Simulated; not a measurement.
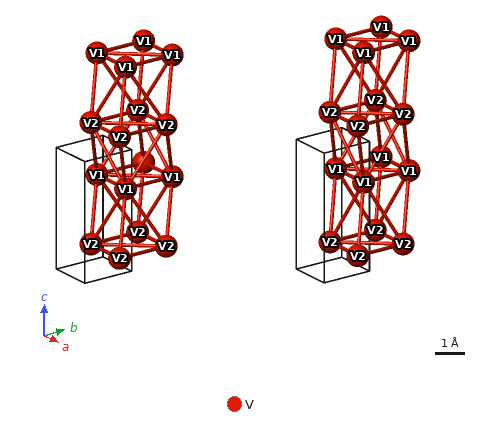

Two geometries of crystalline V (built on the hcp type) (coarse preliminary run), drawn at one scale. One is the start of a relaxation, the other its converged end. A ball-and-stick model of the cell of the calculation, repeated 2 × 2 × 2 with one cell outlined, seen slightly off an axis.

Method: DFT PBE, scalar-relativistic, plane waves, PAW. (plane-wave cutoff 600 eV; k-point mesh 8 × 8 × 4; occupations gaussian; smearing width 0.05 eV; collinear spin; cell and atoms relaxed; force threshold 0.03 eV/Å; at most 60 steps)

Question: Which of the two is the end point?

Answer: The right one is the relaxed one. Over 4 accepted moves (6 points after the start) the energy falls by 32.7 meV per atom. All forces vanish by symmetry, so only the cell relaxes. The pressure goes from 0.74 to −0.22 GPa. The line search rejected the trial step at point 2 of the run. At 1 point the geometry stayed and the basis and grid were re-selected for the new cell (energy shift of less than 0.05 meV per atom at most each time). The atoms keep their places relative to the cell (all moves are under 0.005 Å). Cell: a = b 2.690 → 2.614 Å (−2.8 %), c 4.394 → 4.688 Å (+6.7 %). Volume +0.7 %. Near-neighbour distances that change, for instance: V1–V2 2.691 → 2.788 Å, V1–V1 2.690 → 2.614 Å. The space group stays P6_3/mmc (No. 194). The program noted that the starting moments weren't kept.

The PBE cell relaxation behind this (2 atoms in its input) took 12 s on 2 threads (processor not recorded). The program was a development build.
